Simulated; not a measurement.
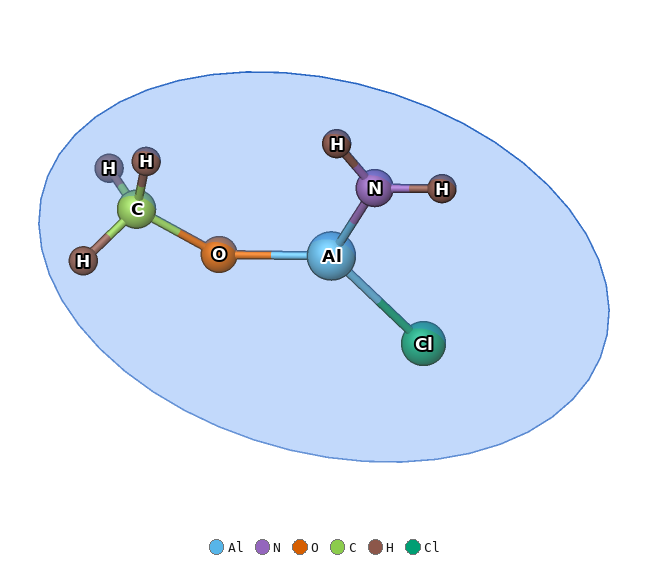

All proper rotation axes (lines) and mirror planes (discs) of the structure are drawn in. Depth is shown by fading: the farther an atom, the more it takes the colour of the background. The geometry was computed by an optimisation with PBE0-D4/def2-TZVP.

### Name the symmetry elements and the point group.

It has 1 mirror plane. Point group Cs. The group has 2 operations. The geometry is achiral, and symmetry allows a dipole moment.

Run time: a run of the PBE0-D4/def2-TZVP calculation behind this (10 atoms in its input) took 2.6 min of wall time on 4 threads of Arm Neoverse V1. The host was shared, and the program was a development build.
